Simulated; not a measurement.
# Ta2N: single-point calculation

Ta2N (Pn-3m, 6 atoms in the cell), computed with DFT, PBE, plane waves, PAW, no spin polarisation.

The structure was made by swapping elements on the sites of another compound; it need not be a known phase. Figures and captions count atoms from 1; the log counts them from 0 in places.

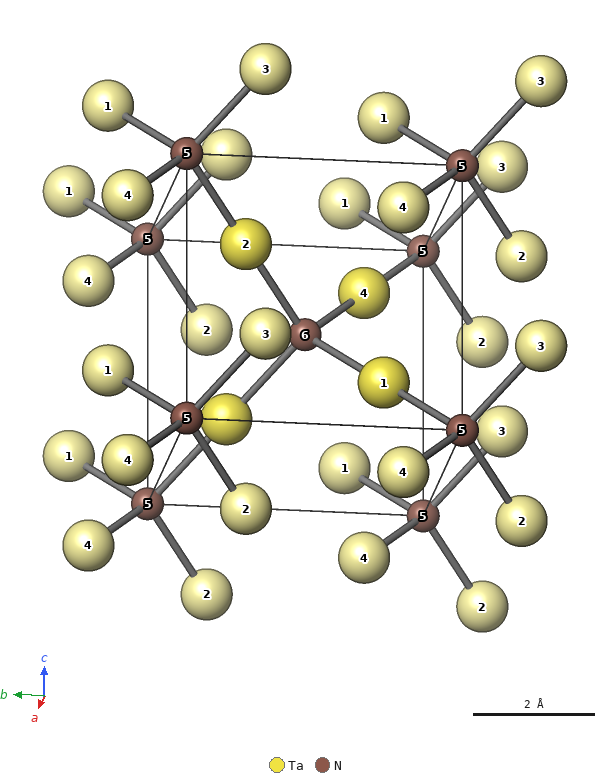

**Figure 1.** The structure (ball-and-stick view of the cell of the calculation, seen at an oblique angle; neighbours outside the cell are drawn fainter; atoms are numbered from 1 in the order of the input). Near neighbours in the crystal (not all of them lie inside the picture): Ta has 2 N at 1.99 Å; N has 4 Ta at 1.99 Å.

**Input file**
```yaml
crystal:
  lattice:
    - [4.6030542625, 0.0, 0.0]
    - [0.0, 4.6030542625, 0.0]
    - [0.0, 0.0, 4.6030542625]
  atoms:
    - { symbol: Ta, position: [0.25, 0.25, 0.25] }
    - { symbol: Ta, position: [0.25, 0.75, 0.75] }
    - { symbol: Ta, position: [0.75, 0.75, 0.25] }
    - { symbol: Ta, position: [0.75, 0.25, 0.75] }
    - { symbol: "N", position: [0.0, 0.0, 0.0] }
    - { symbol: "N", position: [0.5, 0.5, 0.5] }
  symmetry: { detect: false }
basis:
  ecutwfc: "700 eV"
kpoints:
  mp_grid: { grid: [6, 6, 6] }
hamiltonian:
  xc: pbe
scf:
  occupations: { method: gaussian, width: 0.1 }
output:
  forces: true
  eigenvalues: true
  stress: true
```

Run as:
```bash
dft run input.yaml --threads 1 --pin off --max-ram 2560MiB --backend cpu --events-out ev --progress --plain --runs-dir out
```

**What the program printed**
```
Engine: dft, x86_64-unknown-linux-gnu
Pseudopotentials: kind: paw
Pseudopotential: Ta, paw, valence charge 13, recommended cutoff 420 eV (normal), Ta.paw
Pseudopotential: N, paw, valence charge 5, recommended cutoff 420 eV (normal), N.paw
Functional definition: PBE
  parameter kappa = 0.804
  parameter beta = 0.06672455060314922
  exchange = pbe_x(kappa = kappa, mu = beta*pi^2/3)
  correlation = pbe_c(beta = beta)
Crystal: 6 atoms, lattice volume = 97.530 Å³
Basis set: ecut = 700 eV, 4067 PW (Γ), exchange–correlation on 80×80×80 points (8 copies of the dense FFT grid, shifted against one another)
Bands: 38, of which v1, the nominal top of the filled ones, is band 31 counted from 1 (30 counted from 0)
Symmetry: 1 space group operations
k-points: 112 of 216 (time reversal used)
Non-local potential: Ta, projectors of the file, l = 0: 3, l = 1: 2, l = 2: 2, l = 3: 1
Non-local potential: N, projectors of the file, l = 0: 2, l = 1: 2, l = 2: 1
PAW form: soft (Blöchl's): semilocal exchange-correlation on the pseudo side does not see the compensation charge
PAW one-centre angular grid: Ta, 590 points (default); XC on 64 Gauss nodes
PAW one-centre angular grid: N, 110 points (default); XC on 64 Gauss nodes
Initial density: superposition of atomic densities (neutral atoms: chi_scale 0, normalization atom), corrected by the library's trained network
Initial wavefunctions: pseudopotential atomic-orbital guess
Functional: x = pbe(κ = 0.804, μ = 0.2195149727645171), c = pbe(β = 0.06672455060314922)
SCF iter   1: F=—  HF=-40498.187261 eV  |F-HF|=—  |Δ(HF+E_count)|=         —  Δρ=6.46e-3  dr2=4.12e-2  ethr=1.77e-3  ⟨swp⟩=5.0  Hψ=16657  notcnv=0
preconditioner: auto → Kerker (q_TF=auto, 2.530 Å⁻¹)  [metal: Δε(μ)=0.049 eV  Ē_g=6.793 eV  σ=0.100 eV  W_gap=0.27  n_scr=26 (ndim 8)  ℏωp=20.6 eV  f_vac=0.000  D(μ)=6.51/eV (n_scr^D=80)]
SCF iter   2: F=—  HF=-40498.180178 eV  |F-HF|=—  |Δ(HF+E_count)|=   7.08e-3  Δρ=3.90e-3  dr2=1.49e-2  ethr=6.65e-5  ⟨swp⟩=1.0  Hψ=5152  notcnv=0
SCF iter   3: F=—  HF=-40498.176593 eV  |F-HF|=—  |Δ(HF+E_count)|=   3.59e-3  Δρ=1.23e-3  dr2=1.90e-3  ethr=2.40e-5  ⟨swp⟩=2.1  Hψ=5626  notcnv=0
SCF iter   4: F=—  HF=-40498.176205 eV  |F-HF|=—  |Δ(HF+E_count)|=   3.88e-4  Δρ=4.16e-4  dr2=1.39e-4  ethr=3.07e-6  ⟨swp⟩=2.0  Hψ=5561  notcnv=0
SCF iter   5: F=—  HF=-40498.176195 eV  |F-HF|=—  |Δ(HF+E_count)|=   9.81e-6  Δρ=1.14e-4  dr2=1.40e-5  ethr=2.24e-7  ⟨swp⟩=2.0  Hψ=5249  notcnv=0
SCF iter   6: F=—  HF=-40498.176035 eV  |F-HF|=—  |Δ(HF+E_count)|=   1.60e-4  Δρ=1.90e-5  dr2=2.65e-7  ethr=2.25e-8  ⟨swp⟩=2.0  Hψ=5577  notcnv=0
SCF iter   7: F=-40498.176035 eV  HF=-40498.176035 eV  |F-HF|=5.31e-10  |Δ(HF+E_count)|=   5.30e-8  Δρ=3.02e-6  dr2=8.43e-9  ethr=1.61e-10  ⟨swp⟩=8.9  Hψ=15909  notcnv=0
SCF 1 converged in 7 iterations: F = -40498.176035 eV  dr2 = 8.43e-9
  greatest PAW one-centre occupation: 0.999 electrons in one spin orbital (limit 2), on the Ta atom at site 1 (counted from 0), in its partial waves of l = 0
SCF converged after 7 iterations
Free energy (F): -40498.176035 eV
Harris-Foulkes:  -40498.176035 eV  (|F-HF|=5.31e-10)
Internal energy: -40498.143345 eV  (E = F + TS)
E sigma→0 (E₀):  -40498.159690 eV
Entropy (-TS):   -0.032690 eV (-5.448 meV/atom)
Fermi energy:    15.290106 eV
--- Per-component energies (eV) ---
  E_band       = -579.793914
  E_kinetic    = 1720.806552
  E_local      = -3160.155696  (includes V_loc(G=0)·N_el)
  E_nonlocal   = 148.593826
  E_hartree    = 1082.345087
  E_xc         = -990.174657
  E_vxc        = -963.759050  (∫ρ·V_xc dr)
  E_paw        = -33840.971870  (= ΣΔE_a)
  E_vpaw       = -489.967625  (= ΣTr[D̂ρ^β])
  E_aug_tail   = -0.000001  (compensation charges beyond the density's cutoff)
  E_ewald      = -5458.586587
  E_smearing   = -0.032690  (= −TS)
  E_closure    = 0.000000  (closes the sum)
  Σ components = -40498.176035   (vs F -40498.176035, Δ=0.00e0)
--- Forces (eV/Å), atoms counted from 1 ---
  atom   1  Ta     0.00000231     0.00000254     0.00000232
  atom   2  Ta     0.00000243    -0.00000257    -0.00000241
  atom   3  Ta    -0.00000239    -0.00000253     0.00000238
  atom   4  Ta    -0.00000238     0.00000259    -0.00000243
  atom   5  N      0.00000020     0.00000185     0.00000286
  atom   6  N     -0.00000019    -0.00000181    -0.00000276
  max |Σ_I F_I| component: 6.84e-8 eV/Å
--- Stress (GPa, compression-positive) ---
       -0.022825      -0.000022      -0.000014
       -0.000022      -0.022824      -0.000001
       -0.000014      -0.000001      -0.022824
  P = ⅓ Tr σ = -0.0228 GPa (-0.228 kbar)
--- Band table (eV; the first three rows and the last of 112) ---
  k-point 0: bands = ["-52.8498", "-52.8108", "-52.8108", "-52.8107", "-20.0695", "-19.5500", "-19.5499", "-19.5499", "-19.4273", "-19.4273", "-19.1842", "-19.1842", "-19.1842", "-19.0712", "-19.0712", "-19.0712", "-1.6327", "1.5056", "7.8449", "7.8449", "7.8449", "9.4995", "12.3446", "12.3446", "12.3446", "12.6586", "12.6586", "13.2730", "13.2730", "13.2730", "16.7466", "16.7466", "17.3823", "17.3823", "17.9559", "17.9559", "17.9559", "19.1192"]
  k-point 1: bands = ["-52.8471", "-52.8134", "-52.8108", "-52.8107", "-20.0357", "-19.5851", "-19.5471", "-19.5471", "-19.4113", "-19.4060", "-19.2008", "-19.1800", "-19.1800", "-19.0985", "-19.0797", "-19.0796", "-1.4594", "1.2287", "8.0338", "8.0338", "8.1246", "9.6773", "11.6984", "11.6984", "11.8037", "12.8206", "13.2282", "13.2697", "13.8483", "13.8483", "16.1077", "16.1349", "17.1810", "17.4819", "17.5479", "18.1083", "18.1083", "18.8279"]
  k-point 2: bands = ["-52.8400", "-52.8205", "-52.8107", "-52.8107", "-19.9422", "-19.6814", "-19.5414", "-19.5413", "-19.3674", "-19.3464", "-19.2459", "-19.1699", "-19.1679", "-19.1679", "-19.1005", "-19.1004", "-0.9699", "0.5519", "8.5498", "8.5498", "8.8113", "9.9777", "10.7182", "10.7182", "11.3880", "12.8045", "13.2981", "14.0533", "14.7446", "14.7446", "15.0582", "15.2703", "16.7250", "16.7805", "17.5117", "17.5117", "17.7649", "18.6370"]
  k-point 111: bands = ["-52.8239", "-52.8193", "-52.8193", "-52.8193", "-20.0940", "-19.6177", "-19.6177", "-19.6177", "-19.3226", "-19.3226", "-19.3226", "-19.0953", "-19.0953", "-19.0892", "-19.0892", "-19.0892", "-1.4801", "1.4315", "8.1663", "8.1663", "8.1663", "11.3998", "11.3998", "11.3998", "12.0716", "12.0716", "12.0716", "14.8973", "14.8973", "15.4833", "15.4833", "15.4833", "17.5492", "17.5492", "17.5492", "17.8020", "17.8020", "17.8020"]
```

**Results in brief**

```json
{"quantity": "outcome", "value": "converged"}
{"quantity": "space group (tolerance 0.01 Å)", "value": "Pn-3m (224)"}
{"quantity": "electrons treated", "value": "62"}
{"quantity": "free energy", "value": "−40498.1760 eV"}
{"quantity": "Fermi energy", "value": "15.290 eV"}
{"quantity": "gap on the k-point mesh", "value": "none (metallic)"}
{"quantity": "pressure", "value": "−0.02 GPa"}
{"quantity": "largest force (length of the vector)", "value": "under 0.001 eV/Å"}
{"quantity": "hardware", "value": "1 thread of Intel Xeon (Granite Rapids), 32 GiB of memory available, shared host"}
{"quantity": "wall time", "value": "33 s"}
{"quantity": "peak memory", "value": "0.85 GiB"}
```

**Remarks**

Settings chosen away from the usual ones: kpoints.mp_grid.grid set to [6, 6, 6] (from [8, 8, 8]); crystal.symmetry set to {"detect": false}; basis.ecutwfc set to 700 eV (from 420). These settings are looser than, or depart from, a standard set-up, so the numbers are not reference values for this system. Spin–orbit coupling is left out, which matters for Ta.
